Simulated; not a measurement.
# A free-standing Mn layer: magnetic order against temperature

A single flat layer of Mn atoms on a square lattice, 2.85 Å apart. Classical Heisenberg spins (768 of them), simulated by Monte Carlo with exchange couplings computed with PBEsol.

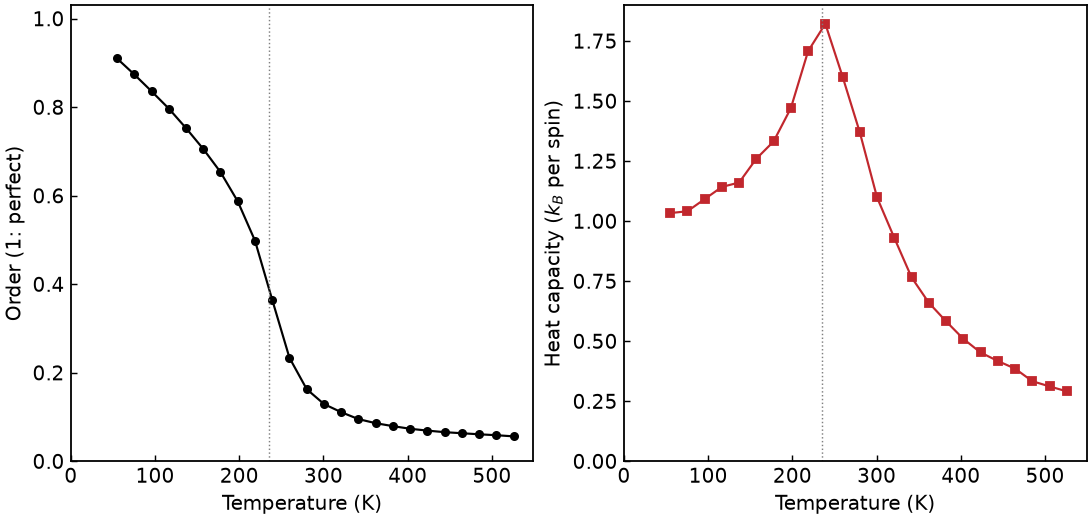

The heat capacity peaks near 235 K, where the antiferromagnetic order breaks down; the grid of temperatures makes this uncertain by some 20 K. Mean-field theory with the same couplings puts the transition at 464 K, about 100 % higher, because it leaves out the fluctuations of neighbouring spins. Couplings and temperature belong to the order that was computed; the real material may order differently. Above the peak a little order remains because the simulated piece of crystal is finite, and the scatter of the points is statistical. Towards low temperature the heat capacity tends to one k_B per spin, not to zero: the spins are classical vectors. In a single layer without magnetic anisotropy thermal spin waves destroy long-range order at any temperature above zero, so this crossover belongs to the finite simulation cell.

This is a model lattice, made to study magnetism, not a known crystal.

Measured cost: 2.9 min on 4 threads of Arm Neoverse V1, shared host (SCF, exchange couplings and bands, from a saved state, PBEsol, spin-polarised, Mn, 2 atoms, k-mesh 8×16×1, cutoff 420 eV). The earlier runs whose files it reads are not counted.
